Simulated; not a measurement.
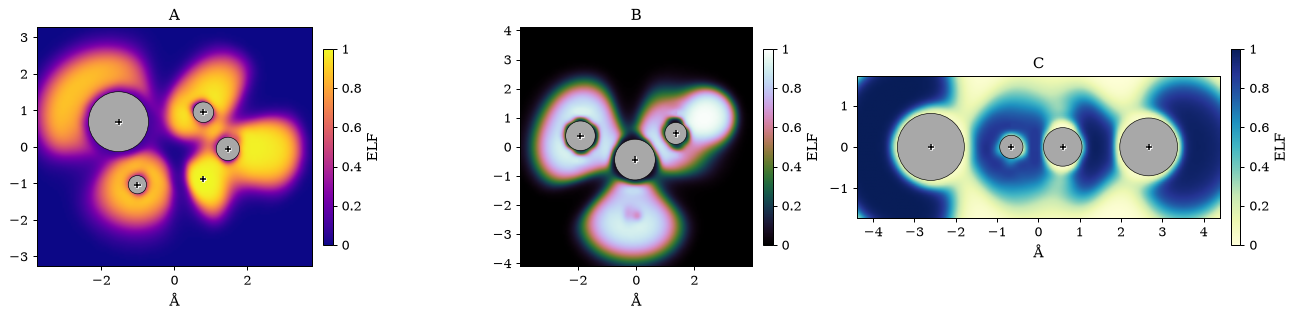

The ELF of 3 systems, each on a plane through atoms (crosses mark nuclei in the plane; grey discs cover the cores).

Theory: isolated molecule in a Gaussian basis; Kohn-Sham density functional theory, functional PBE0.

System 1: AlBOSi (charge +1, doublet), a plane that holds the molecular axis. Geometry: B3LYP/6-31G*.

```csv
atom,x (Å),y (Å),z (Å)
Al,0.0000,0.0000,-2.6031
B,0.0000,0.0000,0.5893
O,0.0000,0.0000,-0.6553
Si,0.0000,0.0000,2.6690
```

System 2: CHCl₂Si (doublet), the plane of atoms C1, Si4 and Cl2. Geometry: B3LYP-D3(BJ)/6-311G**.

```yaml
atoms:
  - { symbol: C, position_ang: [-0.7165, -0.5300, 1.4637] }
  - { symbol: Cl, position_ang: [-0.5678, 0.6410, -1.5925] }
  - { symbol: Cl, position_ang: [2.1580, 0.5497, 0.3211] }
  - { symbol: Si, position_ang: [0.2110, -0.0483, 0.1656] }
  - { symbol: H, position_ang: [-1.2200, -1.1840, 2.1493] }
```

System 3: ClFGe···HNO, the plane of atoms O5, N4 and H6. Geometry: r2SCAN-D4/def2-SVP.

```xyz
6

Cl    1.9021   -1.9255    2.6011
F     0.3318   -1.1606    0.1307
Ge   -0.1441   -1.6295    1.8031
N     0.4509   -3.7842   -0.3239
O     0.0884   -3.7404    0.8263
H     0.5831   -2.7751   -0.6518
```

Match each panel to its system.

Answer. Panel A is system 3, ClFGe···HNO: the plane holds F, Ge, N, O and H. Ge3···O5 (2.34 Å): the ELF is about 0.30 at the midpoint. Panel B is system 2, CHCl₂Si: the plane holds C, Cl and Si. C–Si (1.67 Å): the ELF peaks at about 0.85 between the atoms; localised, covalent bonding. Panel C is system 1, AlBOSi: the plane holds Al, B, O and Si. B–O (1.24 Å): the ELF peaks at about 0.85 between the atoms (a polar covalent bond).

Run times: 3 timed runs behind this (inputs of 4 to 6 atoms) took 13 to 19 s of wall time each, on 1 to 2 threads of Intel Xeon Platinum 8259CL (Skylake/Cascade Lake). Launch command of the longest: `dft run input.yaml --threads 1 --pin off --max-ram 2610MiB --events-out events.jsonl --progress --plain --runs-dir runs`. The hosts were shared with other jobs. The program was a development build.
